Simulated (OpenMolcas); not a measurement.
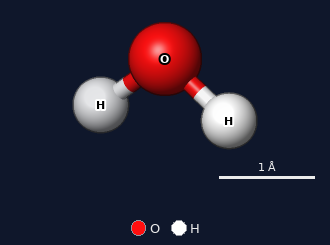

The structure (ball-and-stick view, seen at a tilt). Bond lengths as drawn: H–O 0.96 Å.

# Excited-state calculation of H2O (part 1 of 2)

H2O, computed with NEVPT2/ANO-RCC-VDZP, DKH2 (OpenMolcas 26.06).

The geometry comes from this level: PBE0-D4/def2-TZVP.

Input:
```
* H2O NEVPT2
&gateway
coord
3
angstrom
O       -0.302700       0.200200      -0.140600
H        0.466500       0.548400       0.315300
H       -0.163800      -0.748600      -0.174700
basis=ANO-RCC-VDZP
group=NoSym
&seward
&rasscf
fileorb=$CurrDir/step2.RasOrb
spin=1
nactel=2 0 0
inactive=4
ras2=2
ciroot=3 3 1
orblisting=Few
&caspt2
sc-nevpt2
multistate=all
```

Launched with:
```bash
export MOLCAS_MEM=1860
pymolcas step5.input > step5.log
```

Output:
```
--- Start Module: gateway ---

                                              &GATEWAY

                       available to each process: 1.9 GB of memory, 1 thread

++    Symmetry information:
      ---------------------

                    Character Table for C1

                             E
                    a        1  x, y, xy, Rz, z, xz, Ry, yz, Rx, I
--

++    Basis set information:
      ----------------------

      Basis set label: O.ANO-RCC...3S2P1D.

      Electronic valence basis set:
      ------------------
      Associated Effective Charge   8.000000 au
      Associated Actual Charge      8.000000 au
      Nuclear Model: Point charge

      Shell  nPrim  nBasis  Cartesian Spherical Contaminant
         s      14       3        X
         p       9       2        X
         d       4       1                 X

      Basis set label: H.ANO-RCC...2S1P.

      Electronic valence basis set:
      ------------------
      Associated Effective Charge   1.000000 au
      Associated Actual Charge      1.000000 au
      Nuclear Model: Point charge

      Shell  nPrim  nBasis  Cartesian Spherical Contaminant
         s       8       2        X
         p       4       1        X
--

++    Molecular structure info:
      -------------------------

                    ************************************************
                    **** Cartesian Coordinates / bohr, angstrom ****
                    ************************************************

     Center  Label                x              y              z                     x              y              z
        1      O1              -0.572020       0.378323      -0.265695             -0.302700       0.200200      -0.140600
        2      H2               0.881557       1.036326       0.595831              0.466500       0.548400       0.315300
        3      H3              -0.309537      -1.414649      -0.330135             -0.163800      -0.748600      -0.174700

                    ***************************************
                    *    InterNuclear Distances / bohr    *
                    ***************************************

               1 O1            2 H2            3 H3
    1 O1       0.000000
    2 H2       1.813307        0.000000
    3 H3       1.813229        2.878089        0.000000

                    *******************************************
                    *    InterNuclear Distances / angstrom    *
                    *******************************************

               1 O1            2 H2            3 H3
    1 O1       0.000000
    2 H2       0.959561        0.000000
    3 H3       0.959519        1.523019        0.000000

                    **************************************
                    *    Valence Bond Angles / degree    *
                    **************************************
                          Atom centers                 Phi
                      2 H2       1 O1       3 H3       105.05
                      1 O1       2 H2       3 H3        37.47
                      1 O1       3 H3       2 H2        37.48
--

            Nuclear Potential Energy              9.17130075 au

--- Stop Module: gateway /rc=_RC_ALL_IS_WELL_ ---

--- Start Module: seward ---

                                              &SEWARD

                       available to each process: 1.9 GB of memory, 1 thread

               SEWARD will generate:
                  Multipole Moment integrals up to order  2
                  Kinetic Energy integrals
                  Nuclear Attraction integrals (point charge)
                  One-Electron Hamiltonian integrals
                  Velocity integrals
                  Relativistic Douglas-Kroll-Hess integrals:
                    - Parametrization         : EXP
                    - DKH order of Hamiltonian: 2
                    - DKH order of Properties : 0
                         - multipole moment operators
                         - electric potential operators
                         - contact operators
                  Orbital angular momentum around ( -0.4760   0.3148  -0.2211 )
                  Velocity quadrupole around ( -0.4760   0.3148  -0.2211 )
                  Atomic mean-field integrals
                  Two-Electron Repulsion integrals

                   Integrals are discarded if absolute value <: 1.00E-14
                   Integral cutoff threshold is set to       <: 1.00E-16

            Nuclear Potential Energy              9.17130075 au

      Basis set specifications :
      Symmetry species         a
      Basis functions           24

--- Stop Module: seward /rc=_RC_ALL_IS_WELL_ ---
--- Module seward spent 1 second ---

--- Start Module: rasscf ---

                                              &RASSCF

                       available to each process: 1.9 GB of memory, 1 thread

      Header of the ONEINT file:
      --------------------------

      OrdInt status: non-squared

      Cartesian coordinates in angstrom:
      -----------------------------------------------------
      No.  Label        X            Y            Z
      -----------------------------------------------------
       1   O1        -0.30270000   0.20020000  -0.14060000
       2   H2         0.46650000   0.54840000   0.31530000
       3   H3        -0.16380000  -0.74860000  -0.17470000
      -----------------------------------------------------
      Nuclear repulsion energy =    9.17130075

++    Wave function specifications:
      -----------------------------

      Number of closed shell electrons           8
      Number of electrons in active shells       2
      Max number of holes in RAS1 space          0
      Max nr of electrons in RAS3 space          0
      Number of inactive orbitals                4
      Number of active orbitals                  2
      Number of secondary orbitals              18
      Spin quantum number                      0.0
      State symmetry                             1
--

++    Orbital specifications:
      -----------------------

      Symmetry species                           1
                                                 a
      Frozen orbitals                            0
      Inactive orbitals                          4
      Active orbitals                            2
      RAS1 orbitals                              0
      RAS2 orbitals                              2
      RAS3 orbitals                              0
      Secondary orbitals                        18
      Deleted orbitals                           0
      Number of basis functions                 24
--

++    CI expansion specifications:
      ----------------------------

      Number of CSFs                             3
      Number of spin combinations                3
      Number of determinants                     4
      Number of root(s) required                 3
      Root chosen for geometry opt.              3
      CI roots used                              1     2     3
      weights                                0.333 0.333 0.333
      highest root included in the CI            3
      max. size of the explicit Hamiltonian      3
--

++    Optimization specifications:
      ----------------------------

      RASSCF algorithm: Conventional
      Maximum number of macro iterations       200
      Maximum number of SX iterations          100
      Threshold for RASSCF energy            1.000E-08
      Threshold for max MO rotation          1.000E-01
      Threshold for max BLB element          1.000E-04
      Level shift parameter                  5.000E-01
      Make Quasi-Newton update
--

      The MO-coefficients are taken from the file:
      step2.RasOrb
      Title: RASSCF average (pseudo-natural) orbitals

      Total molecular charge    0.00

      ************************************************************************************************************************
      *                                            Wave function control section                                             *
      ************************************************************************************************************************

                                         RASSCF iterations: Energy and convergence statistics
                                         ----------------------------------------------------

          iter iter root      energy       change     param      element    value   shift minimum  type update hh:mm:ss
 Nr of preliminary CI iterations:   1
        1   1    2    0   -75.64194015    0.00E+00  -1.08E-06    3  10 1 -2.48E-06   0.16   0.00    SX    NO    0:00:00
        2   1    2    0   -75.64194015   -1.25E-11  -4.96E-07    6  13 1 -6.95E-07   0.16   0.00    SX    NO    0:00:00
        3   1    2    0   -75.64194015   -1.75E-12   3.91E-07    3   5 1  3.40E-07   0.16   0.00    SX    NO    0:00:00
        4   1    2    0   -75.64194015   -5.54E-13  -3.37E-07    3   5 1  2.95E-07   0.16   0.00    SX    NO    0:00:00
      Convergence after  4 iterations
        5   1    2    0   -75.64194015   -3.13E-13  -3.37E-07    3   5 1  2.56E-07   0.16   0.00    SX    NO    0:00:00

      ************************************************************************************************************************
                                                      Wave function printout:
                       occupation of active orbitals, and spin coupling of open shells (u,d: Spin up or down)
      ************************************************************************************************************************

      Note: transformation to natural orbitals
      has been made, which may change the order of the CSFs.

      printout of CI-coefficients larger than  0.05 for root  1
      energy=     -76.064720
      conf/sym  11     Coeff  Weight
             1  20   0.99958 0.99916

      printout of CI-coefficients larger than  0.05 for root  2
      energy=     -75.731135
      conf/sym  11     Coeff  Weight
             2  ud   0.99580 0.99162
             3  02   0.08944 0.00800

      printout of CI-coefficients larger than  0.05 for root  3
      energy=     -75.129966
      conf/sym  11     Coeff  Weight
             2  ud  -0.08985 0.00807
             3  02   0.99572 0.99147

      Natural orbitals and occupation numbers for root  1
      sym 1:   1.998919   0.001081

      Natural orbitals and occupation numbers for root  2
      sym 1:   0.846464   1.153536

      Natural orbitals and occupation numbers for root  3
      sym 1:   0.000600   1.999400

      ************************************************************************************************************************
      *                                                    Final results                                                     *
      ************************************************************************************************************************

++    Final optimization conditions:
      ------------------------------

      Average CI energy                             -75.64194015
      RASSCF energy for state  3                    -75.12996597
      Super-CI energy                                -0.00000000
      RASSCF energy change                           -0.00000000
      Max change in MO coefficients              -2.254E-07
      Max non-diagonal density matrix element    -3.368E-07
      Maximum BLB matrix element                  2.563E-07
      (orbital pair   3,   5 in symmetry   1)
      Norm of electronic gradient            4.265E-01
--

      Final state energy(ies):
      ------------------------

::    RASSCF root number  1 Total energy:    -76.06471985
::    RASSCF root number  2 Total energy:    -75.73113462
::    RASSCF root number  3 Total energy:    -75.12996597

++    Molecular orbitals:
      -------------------

      Pseudonatural active orbitals and approximate occupation numbers

      Molecular orbitals for symmetry species 1: a

      Orbital                 1         2         3         4         5         6         7
      Energy           -20.8341   -1.5413   -0.9160   -0.7324   -0.5138   -0.0493    0.1305
      Occ. No.           2.0000    2.0000    2.0000    2.0000    1.0000    1.0000    0.0000

     1 O1     1s         0.9999   -0.0360    0.0000    0.0000   -0.0391    0.0818    0.0000
     2 O1     2s        -0.0001    0.7291    0.0000    0.0000   -0.4773    0.7429    0.0001
     3 O1     3s        -0.0011   -0.1000    0.0000    0.0000   -0.0779    0.1118    0.0000
     4 O1     2px       -0.0002    0.0333    0.2834   -0.4581    0.6065    0.2933   -0.3899
     5 O1     3px       -0.0001   -0.0353   -0.0529    0.0214   -0.0046    0.0752   -0.2150
     6 O1     2py        0.0001   -0.0220    0.5833   -0.0975   -0.4011   -0.1940   -0.8024
     7 O1     3py        0.0000    0.0234   -0.1088    0.0045    0.0030   -0.0497   -0.4424
     8 O1     2pz       -0.0001    0.0155    0.2204    0.8475    0.2817    0.1363   -0.3031
     9 O1     3pz       -0.0000   -0.0164   -0.0411   -0.0395   -0.0021    0.0349   -0.1671
    10 O1     3d2-       0.0002    0.0029    0.0103    0.0020   -0.0106   -0.0055   -0.0155
    11 O1     3d1-       0.0001    0.0031    0.0033   -0.0059   -0.0032   -0.0048   -0.0049
    12 O1     3d0        0.0002   -0.0043    0.0046    0.0066   -0.0101    0.0047   -0.0069
    13 O1     3d1+      -0.0003    0.0039    0.0092    0.0062    0.0133   -0.0037   -0.0138
    14 O1     3d2+      -0.0000   -0.0032    0.0175   -0.0051    0.0025    0.0049   -0.0262
    15 H2     1s         0.0002    0.1971    0.3569   -0.0000    0.2659   -0.6252    1.8986
    16 H2     2s        -0.0002   -0.0158   -0.0388   -0.0000   -0.0267   -0.3703    1.4268
    17 H2     2px       -0.0001   -0.0393   -0.0528   -0.0170   -0.0119   -0.0210   -0.0620
    18 H2     2py       -0.0001   -0.0177   -0.0118   -0.0036   -0.0404   -0.0159   -0.0253
    19 H2     2pz       -0.0001   -0.0233   -0.0299    0.0314   -0.0111   -0.0132   -0.0364
    20 H3     1s         0.0002    0.1971   -0.3569   -0.0000    0.2659   -0.6251   -1.8986
    21 H3     2s        -0.0002   -0.0158    0.0388   -0.0000   -0.0267   -0.3702   -1.4269
    22 H3     2px        0.0000   -0.0071    0.0185   -0.0170    0.0236    0.0009    0.0132
    23 H3     2py        0.0002    0.0484   -0.0589   -0.0036    0.0327    0.0292   -0.0751
    24 H3     2pz        0.0000    0.0017    0.0032    0.0314    0.0165    0.0039   -0.0015
--

      Von Neumann Entropy (Root   1) =  0.00665

      Mulliken population analysis for root number:  1
      -----------------------------------------------

++    Molecular charges:
      ------------------

      Mulliken charges per centre and basis function type
      ---------------------------------------------------

                O1      H2      H3
      1s       1.9999  0.7093  0.7093
      2s       1.6049  0.0231  0.0231
      2px      1.5583  0.0479  0.0311
      2pz      1.8121  0.0369  0.0309
      2py      1.3684  0.0288  0.0516
      3s      -0.0323  0.0000  0.0000
      3px     -0.0045  0.0000  0.0000
      3pz     -0.0009  0.0000  0.0000
      3py     -0.0115  0.0000  0.0000
      3d2+     0.0053  0.0000  0.0000
      3d1+     0.0037  0.0000  0.0000
      3d0      0.0021  0.0000  0.0000
      3d1-     0.0004  0.0000  0.0000
      3d2-     0.0021  0.0000  0.0000
      Total    8.3080  0.8460  0.8460

      N-E     -0.3080  0.1540  0.1540

      Total electronic charge=   10.000000

      Total            charge=   -0.000000
--

      Expectation values of various properties for root number:  1
      -----------------------------------------------------------

++    Molecular properties:
      ---------------------

      Charge (e):
                      =   -0.0000
      Dipole Moment (debye):
      Origin of the operator (angstrom)=   -0.2519    0.1666   -0.1170
                   X=  1.7618E+00               Y= -1.1652E+00               Z=  8.1831E-01           Total=  2.2652E+00
      Quadrupole Moment (debye*angstrom):
      Origin of the operator (angstrom)=   -0.2519    0.1666   -0.1170
                  XX= -5.6293E+00              XY=  7.6383E-01              XZ=  7.8432E-01              YY= -4.0976E+00
                  YZ=  7.3745E-01              ZZ= -6.4087E+00
      In traceless form (debye*angstrom)
                  XX= -3.7616E-01              XY=  1.1458E+00              XZ=  1.1765E+00              YY=  1.9214E+00
                  YZ=  1.1062E+00              ZZ= -1.5452E+00
--

      LoProp population analysis for root number:  1
      -----------------------------------------------

++    LoProp analysis:
      ----------------

++    Static properties:
      ------------------

      LoProp Charges per center

                   O1       H2       H3
      Nuclear      8.0000   1.0000   1.0000
      Electronic  -8.8056  -0.5972  -0.5972

      Total       -0.8056   0.4028   0.4028
--
```

Timing: the OpenMolcas run behind this (3 atoms in its input) needed 4.8 s (wall time) on one thread of Intel Xeon Platinum 8259CL (Skylake/Cascade Lake). The host was shared, so the time is rough.
